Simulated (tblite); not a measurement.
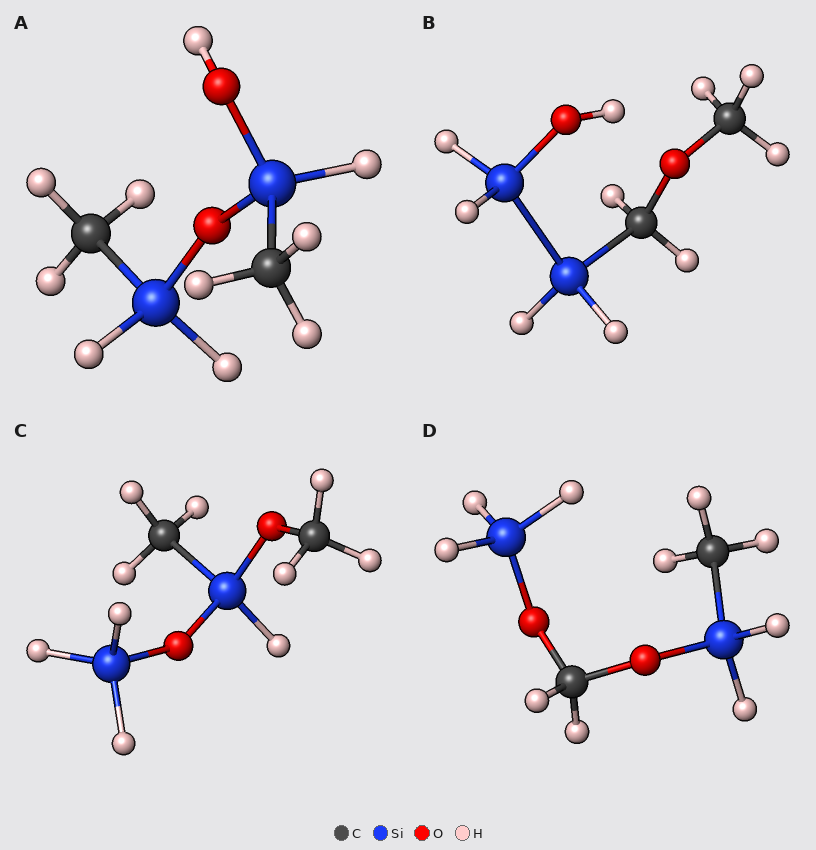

Figure made from data computed with tblite.

```xyz
16
charge 0, multiplicity 1
C     1.2645    2.0580   -0.1082
O     0.6004    0.8565    0.1844
C     1.1107   -0.2605   -0.5324
Si    0.0613   -1.7675    0.0275
Si   -2.1358   -1.0563    0.1191
O    -2.2185    0.3875    0.8608
H     2.3314    1.9890    0.1371
H     1.1655    2.3136   -1.1711
H     0.8027    2.8371    0.4969
H     1.0198   -0.0759   -1.6119
H     2.1811   -0.3787   -0.3208
H     0.6538   -2.2143    1.2975
H     0.3617   -2.8271   -0.9464
H    -2.7358   -0.9228   -1.2192
H    -3.0121   -1.8968    0.9342
H    -1.4584    0.9671    0.8174
```

Question: Which panel shows the molecule in this file?

Answer: B. The file holds C2H10O2Si2, `COC[SiH2][SiH2]O`.

Cost: 4 timed runs behind this (inputs of 16 atoms) took 0.53 s of wall time each, on one thread of Arm Neoverse V1. The hosts were shared with other jobs.
